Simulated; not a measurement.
# Structure: Silicene monolayer

Silicene monolayer; a = 3.824 Å in the plane. The picture shows the structure after relaxing the atoms with LDA.

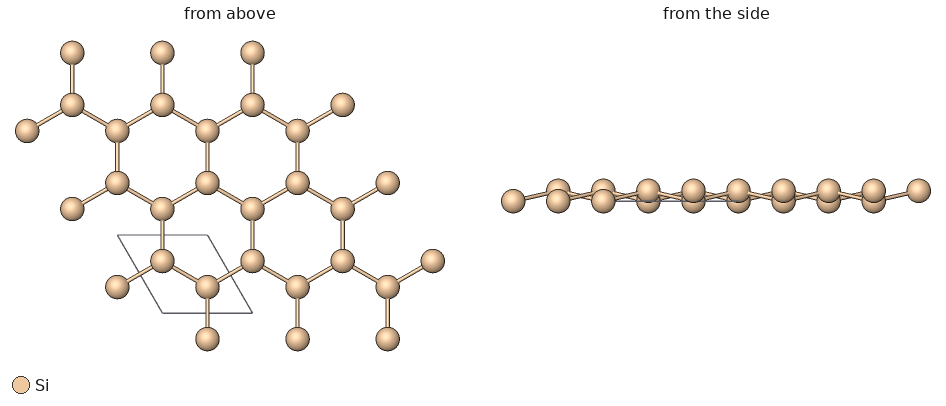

The atoms lie in two planes 0.44 Å apart, so the sheet is buckled. Around each Si lie three Si, in a flat triangle, 2.25 Å away.

Cost of the run (relaxation of atoms, LDA, Si, 2 atoms, charge -0.025324, k-mesh 18×18×1, cutoff 420 eV): 8 s of wall time on 4 threads of Arm Neoverse V2, shared host.
